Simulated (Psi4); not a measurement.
**Energy and gradient calculation, with input and output: C2H6AlN**

System: C2H6AlN, SMILES CC#[N+][AlH3-].
Method: HF/def2-TZVPP, RHF (Psi4 1.11).

The geometry comes from this level: PBE0-D4/def2-TZVP.

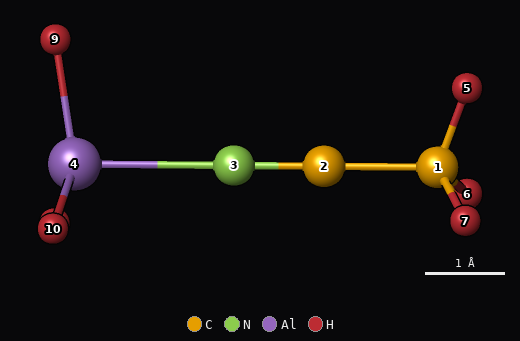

Fig. 1: The input geometry (ball-and-stick view, seen at a tilt; atoms are numbered from 1 in the order of the input). Sticks mark near contacts. Bond lengths as drawn: Al–H 1.60 Å, Al–N 2.02 Å, C–C 1.44 Å, C–H 1.09 Å and C–N 1.14 Å.

Input file (job.in)
```
memory 1.6 GB

molecule molecule1 {
  0 1
  C     -0.999500     1.544300    -1.216600
  C     -0.344500     0.533500    -0.424400
  N      0.175300    -0.267700     0.204000
  Al     1.099600    -1.682300     1.317900
  H     -1.498900     2.258500    -0.560000
  H     -1.738400     1.077100    -1.869700
  H     -0.261100     2.069000    -1.825000
  H      0.538100    -2.991100     0.588600
  H      0.491000    -1.317100     2.752000
  H      2.621300    -1.275300     1.036200
  symmetry c1
}

set {
  basis def2-TZVPP
  scf_type df
  level_shift 0.5
}

e = gradient("hf")
```

Run on 1 thread of Intel Xeon @ 2.90GHz (Ice Lake), 64 GiB of memory available, shared host.

Launched with:
```bash
psi4 -n 1 job.in job.out
```

Log
```
Psi4 1.11 release

gradient() will perform analytic gradient computation.

   => Loading Basis Set <=

    Name: DEF2-TZVPP
    Role: ORBITAL
    Keyword: BASIS

         ---------------------------------------------------------
                                   SCF
                              RHF Reference
                        1 Threads,   1525 MiB Core
         ---------------------------------------------------------

  ==> Geometry <==

    Molecular point group: c1
    Full point group: C1

    Geometry (in Angstrom), charge = 0, multiplicity = 1:

       Center              X                  Y                   Z               Mass
    ------------   -----------------  -----------------  -----------------  -----------------
         C           -1.226847216157     1.887617310527    -1.481927854805    12.000000000000
         C           -0.571847216157     0.876817310527    -0.689727854805    12.000000000000
         N           -0.052047216157     0.075617310527    -0.061327854805    14.003074004430
         AL           0.872252783843    -1.338982689473     1.052572145195    26.981538530000
         H           -1.726247216157     2.601817310527    -0.825327854805     1.007825032230
         H           -1.965747216157     1.420417310527    -2.135027854805     1.007825032230
         H           -0.488447216157     2.412317310527    -2.090327854805     1.007825032230
         H            0.310752783843    -2.647782689473     0.323272145195     1.007825032230
         H            0.263652783843    -0.973782689473     2.486672145195     1.007825032230
         H            2.393952783843    -0.931982689473     0.770872145195     1.007825032230

  Running in c1 symmetry.

  Rotational constants: A =      1.57019  B =      0.06664  C =      0.06664 [cm^-1]
  Rotational constants: A =  47073.08934  B =   1997.95666  C =   1997.95173 [MHz]
  Nuclear repulsion =  131.584283528494694

  Charge       = 0
  Multiplicity = 1
  Electrons    = 38
  Nalpha       = 19
  Nbeta        = 19

  ==> Algorithm <==

  SCF Algorithm Type is DF.
  DIIS enabled.
  MOM disabled.
  Fractional occupation disabled.
  Guess Type is SAD.
  Energy threshold   = 1.00e-08
  Density threshold  = 1.00e-08
  Integral threshold = 1.00e-12

  ==> Primary Basis <==

  Basis Set: DEF2-TZVPP
    Blend: DEF2-TZVPP
    Number of shells: 83
    Number of basis functions: 219
    Number of Cartesian functions: 246
    Spherical Harmonics?: true
    Max angular momentum: 3

   => Loading Basis Set <=

    Name: (DEF2-TZVPP AUX)
    Role: JKFIT
    Keyword: DF_BASIS_SCF

  ==> Integral Setup <==

  DFHelper Memory: AOs need 0.159 GiB; user supplied 1.118 GiB.
  SCF_SUBTYPE=INCORE selected. In-core MEM_DF algorithm will be used.
  Using in-core AOs.

  ==> MemDFJK: Density-Fitted J/K Matrices <==

    J tasked:                   Yes
    K tasked:                   Yes
    wK tasked:                   No
    Memory [MiB]:              1144
    Algorithm:                 Core
    Schwarz Cutoff:           1E-12
    Mask sparsity (%):      10.6170
    Fitting Condition:        1E-10

   => Auxiliary Basis Set <=

  Basis Set: (DEF2-TZVPP AUX)
    Blend: DEF2-UNIVERSAL-JKFIT
    Number of shells: 149
    Number of basis functions: 463
    Number of Cartesian functions: 546
    Spherical Harmonics?: true
    Max angular momentum: 4

  Minimum eigenvalue in the overlap matrix is 9.8767951226E-05.
  Reciprocal condition number of the overlap matrix is 1.2818480379E-05.
    Using symmetric orthogonalization.

  ==> Pre-Iterations <==

  SCF Guess: Superposition of Atomic Densities via on-the-fly atomic UHF (no occupation information).

   -------------------------
    Irrep   Nso     Nmo
   -------------------------
     A        219     219
   -------------------------
    Total     219     219
   -------------------------

  ==> Iterations <==

                           Total Energy        Delta E     RMS |[F,P]|

   @DF-RHF iter SAD:  -374.38691629069609   -3.74387e+02   0.00000e+00
   @DF-RHF iter   1:  -375.53611571379139   -1.14920e+00   2.00341e-03 ADIIS/DIIS
   @DF-RHF iter   2:  -375.60783155833451   -7.17158e-02   1.42672e-03 ADIIS/DIIS
   @DF-RHF iter   3:  -375.64602857583822   -3.81970e-02   3.00458e-04 ADIIS/DIIS
   @DF-RHF iter   4:  -375.64909623569349   -3.06766e-03   9.09446e-05 DIIS
   @DF-RHF iter   5:  -375.64946653035634   -3.70295e-04   1.62354e-05 DIIS
   @DF-RHF iter   6:  -375.64947877557546   -1.22452e-05   4.42170e-06 DIIS
   @DF-RHF iter   7:  -375.64947928108592   -5.05510e-07   1.25005e-06 DIIS
   @DF-RHF iter   8:  -375.64947932842136   -4.73354e-08   2.41212e-07 DIIS
   @DF-RHF iter   9:  -375.64947933128406   -2.86269e-09   5.28085e-08 DIIS
   @DF-RHF iter  10:  -375.64947933138524   -1.01181e-10   9.85900e-09 DIIS
  Energy and wave function converged.

  ==> Post-Iterations <==

    Orbital Energies [Eh]
    ---------------------

    Doubly Occupied:

       1A    -58.410642     2A    -15.640035     3A    -11.359026
       4A    -11.325161     5A     -4.825959     6A     -3.142045
       7A     -3.139835     8A     -3.139835     9A     -1.303734
      10A     -1.094853    11A     -0.768811    12A     -0.699935
      13A     -0.677479    14A     -0.677453    15A     -0.542318
      16A     -0.542314    17A     -0.483518    18A     -0.374926
      19A     -0.374900

    Virtual:

      20A      0.088565    21A      0.117511    22A      0.117522
      23A      0.135126    24A      0.169160    25A      0.169192
      26A      0.183054    27A      0.185442    28A      0.185466
      29A      0.229408    30A      0.271510    31A      0.282658
      32A      0.282692    33A      0.291947    34A      0.292007
      35A      0.323773    36A      0.338129    37A      0.338182
      38A      0.347810    39A      0.430867    40A      0.430894
      41A      0.454782    42A      0.454834    43A      0.475975
      44A      0.485011    45A      0.517241    46A      0.563433
      47A      0.570153    48A      0.570228    49A      0.634445
      50A      0.643223    51A      0.650052    52A      0.650351
      53A      0.689025    54A      0.689233    55A      0.753403
      56A      0.790377    57A      0.790743    58A      0.822118
      59A      0.822626    60A      0.829411    61A      0.908143
      62A      0.915536    63A      0.915716    64A      0.956964
      65A      0.958773    66A      0.959065    67A      0.992315
      68A      1.038506    69A      1.038672    70A      1.073077
      71A      1.073110    72A      1.084089    73A      1.099293
      74A      1.139623    75A      1.139906    76A      1.210529
      77A      1.210692    78A      1.211088    79A      1.276820
      80A      1.276881    81A      1.323026    82A      1.346059
      83A      1.356320    84A      1.356522    85A      1.411384
      86A      1.411568    87A      1.431587    88A      1.472460
      89A      1.553059    90A      1.553186    91A      1.573972
      92A      1.617277    93A      1.627712    94A      1.627894
      95A      1.645229    96A      1.666019    97A      1.666269
      98A      1.709040    99A      1.709133   100A      1.770362
     101A      1.789758   102A      1.789811   103A      1.820133
     104A      1.996822   105A      1.996919   106A      2.303193
     107A      2.303449   108A      2.389254   109A      2.389530
     110A      2.409661   111A      2.538251   112A      2.648286
     113A      2.689934   114A      2.691813   115A      2.691817
     116A      2.766241   117A      2.795660   118A      2.795707
     119A      2.835891   120A      2.911407   121A      2.988516
     122A      2.988676   123A      3.011794   124A      3.022315
     125A      3.055637   126A      3.055659   127A      3.063541
     128A      3.128342   129A      3.128560   130A      3.201025
     131A      3.201295   132A      3.263458   133A      3.263529
     134A      3.398934   135A      3.398949   136A      3.447899
     137A      3.447970   138A      3.465535   139A      3.525121
     140A      3.525323   141A      3.530096   142A      3.540406
     143A      3.608758   144A      3.608887   145A      3.652387
     146A      3.693676   147A      3.698144   148A      3.698274
     149A      3.717283   150A      3.717350   151A      3.730748
     152A      3.730842   153A      3.779662   154A      3.830379
     155A      3.856683   156A      3.856966   157A      3.910012
     158A      3.925740   159A      3.940704   160A      3.940898
     161A      3.953560   162A      4.046501   163A      4.046583
     164A      4.133393   165A      4.144123   166A      4.144354
     167A      4.204827   168A      4.204880   169A      4.254341
     170A      4.258904   171A      4.264326   172A      4.264368
     173A      4.291832   174A      4.302004   175A      4.324975
     176A      4.325029   177A      4.426826   178A      4.426893
     179A      4.482294   180A      4.507383   181A      4.543804
     182A      4.570227   183A      4.570300   184A      4.652045
     185A      4.652125   186A      4.732558   187A      4.825567
     188A      4.892047   189A      4.892155   190A      4.927171
     191A      4.927259   192A      4.992065   193A      4.992179
     194A      5.006800   195A      5.075451   196A      5.075806
     197A      5.108278   198A      5.418867   199A      5.488455
     200A      5.488836   201A      5.540719   202A      5.582326
     203A      5.582498   204A      5.621000   205A      5.621086
     206A      5.811141   207A      5.921368   208A      5.921461
     209A      6.168986   210A      6.169114   211A      6.412505
     212A      6.683620   213A      9.104928   214A     10.255082
     215A     10.255250   216A     10.304395   217A     24.576358
     218A     24.734158   219A     33.881498

    Final Occupation by Irrep:
              A
    DOCC [    19 ]
    NA   [    19 ]
    NB   [    19 ]

  @DF-RHF Final Energy:  -375.64947933138524

   => Energetics <=

    Nuclear Repulsion Energy =            131.5842835284946943
    One-Electron Energy =                -777.4219637332988668
    Two-Electron Energy =                 270.1882008734189640
    Total Energy =                       -375.6494793313852369

Computation Completed

Properties will be evaluated at   0.000000,   0.000000,   0.000000 [a0]

Properties computed using the SCF density matrix

 Multipole Moments:

 ------------------------------------------------------------------------------------
     Multipole            Electronic (a.u.)      Nuclear  (a.u.)        Total (a.u.)
 ------------------------------------------------------------------------------------

 L = 1.  Multiply by 2.5417464519 to convert [e a0] to [Debye]
 Dipole X            :          0.3435331           -1.9450842           -1.6015510
 Dipole Y            :         -0.5444599            3.0049627            2.4605028
 Dipole Z            :          0.4206993           -2.3539534           -1.9332541
 Magnitude           :                                                    3.5151830

 ------------------------------------------------------------------------------------

	total time  =          3 seconds =       0.05 minutes

         ------------------------------------------------------------
                                   SCF GRAD
         ------------------------------------------------------------

  ==> Geometry <==

    Molecular point group: c1
    Full point group: C1

    Geometry (in Angstrom), charge = 0, multiplicity = 1:

       Center              X                  Y                   Z               Mass
    ------------   -----------------  -----------------  -----------------  -----------------
         C           -1.226847216157     1.887617310527    -1.481927854805    12.000000000000
         C           -0.571847216157     0.876817310527    -0.689727854805    12.000000000000
         N           -0.052047216157     0.075617310527    -0.061327854805    14.003074004430
         AL           0.872252783843    -1.338982689473     1.052572145195    26.981538530000
         H           -1.726247216157     2.601817310527    -0.825327854805     1.007825032230
         H           -1.965747216157     1.420417310527    -2.135027854805     1.007825032230
         H           -0.488447216157     2.412317310527    -2.090327854805     1.007825032230
         H            0.310752783843    -2.647782689473     0.323272145195     1.007825032230
         H            0.263652783843    -0.973782689473     2.486672145195     1.007825032230
         H            2.393952783843    -0.931982689473     0.770872145195     1.007825032230

  Nuclear repulsion =  131.584283528494694

  ==> Basis Set <==

  Basis Set: DEF2-TZVPP
    Blend: DEF2-TZVPP
    Number of shells: 83
    Number of basis functions: 219
    Number of Cartesian functions: 246
    Spherical Harmonics?: true
    Max angular momentum: 3

  ==> DFJKGrad: Density-Fitted SCF Gradients <==

    Gradient:                    1
    J tasked:                  Yes
    K tasked:                  Yes
    wK tasked:                  No
    Integrals threads:           1
    Memory [MiB]:             1144
    Schwarz Cutoff:          1E-12
    Fitting Condition:       1E-10

   => Auxiliary Basis Set <=

  Basis Set: (DEF2-TZVPP AUX)
    Blend: DEF2-UNIVERSAL-JKFIT
    Number of shells: 149
    Number of basis functions: 463
    Number of Cartesian functions: 546
    Spherical Harmonics?: true
    Max angular momentum: 4

  -Total Gradient:
     Atom            X                  Y                   Z
    ------   -----------------  -----------------  -----------------
       1        0.009486268831    -0.014574373723     0.011505346294
       2       -0.033813191838     0.052111140894    -0.040884059584
       3        0.031577653623    -0.048673412868     0.038176897616
       4       -0.001778568293     0.002695093080    -0.002130929413
       5       -0.003593152631     0.005183223502     0.003882614197
       6       -0.005197273731    -0.002552316598    -0.004706016390
       7        0.004504214045     0.003946673195    -0.004395731956
       8       -0.001033111748    -0.000447070119    -0.001304984525
       9       -0.001087540029     0.001133601695     0.000742504281
      10        0.000934701769     0.001177440940    -0.000885640519

	total time  =          2 seconds =       0.03 minutes

    Psi4 run time: 0:00:04.67
```

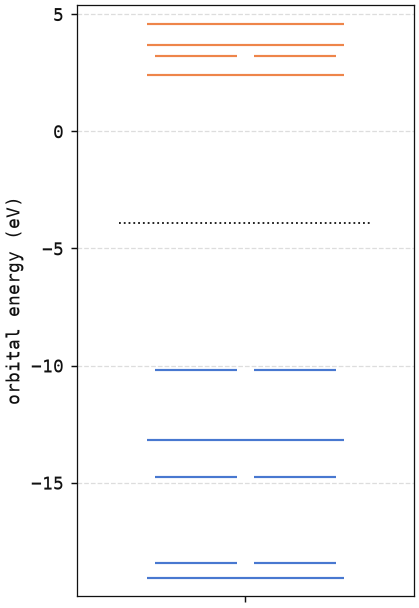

Fig. 2: Orbital energies near the frontier; the dotted line parts filled from empty levels, and levels within 0.02 eV of each other stand side by side. Highest filled −10.20 eV, lowest empty 2.41 eV, 12.61 eV apart.

Summary

| quantity | value |
| --- | --- |
| outcome | converged |
| total energy | −375.649479 hartree |
| basis functions | 219 |
| largest force | 3.824 eV/Å |
| HOMO | −10.20 eV |
| LUMO | 2.41 eV |
| dipole moment | 8.93 D |
| wall time | 6 s |
| peak memory | 0.4 GiB |
